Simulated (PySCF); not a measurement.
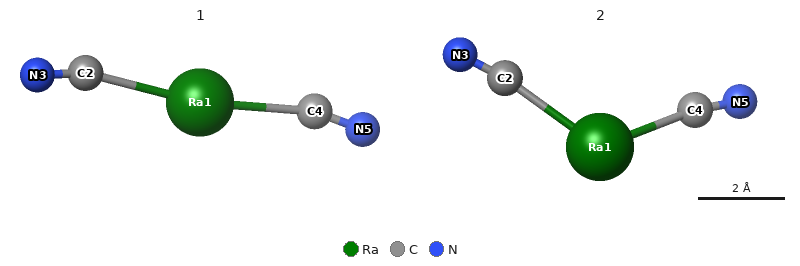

Two geometries of RaC2N2, drawn at one scale. One is the start of a relaxation, the other its converged end. The picture is a ball-and-stick view, seen at a tilt.

The calculation used RKS BP86, Ra CRENBL with ECP78, C def2-SVP, N def2-SVP; non-relativistic Hamiltonian with scalar-relativistic core potentials; density fitting in PySCF 2.14.0. (symmetry kept (C2v))

Which one is relaxed?

Structure 2 is the relaxed one. The start is a saddle point found before, displaced along its imaginary mode. The largest move after the best rigid fit is that of Ra1, 1.19 Å. Largest moves by element: Ra 1.19 Å, N 0.85 Å, C 0.48 Å. Some distances before and after: Ra1–C2 2.833 → 2.732 Å, C2–N3 1.214 → 1.183 Å. Among the angles between lasting bonds that change: C2–Ra1–C4 168.9° → 117.9°, Ra1–C2–N3 161.6° → 170.0°. After 27 geometry steps the energy has fallen by 8.15 kcal/mol. The largest force component goes from 2.9 to 0.0086 eV/Å.

Timing: the PySCF run behind this (5 atoms in its input) took 1.8 min of wall time on 2 threads of Arm Neoverse N1. The host was shared with other jobs.
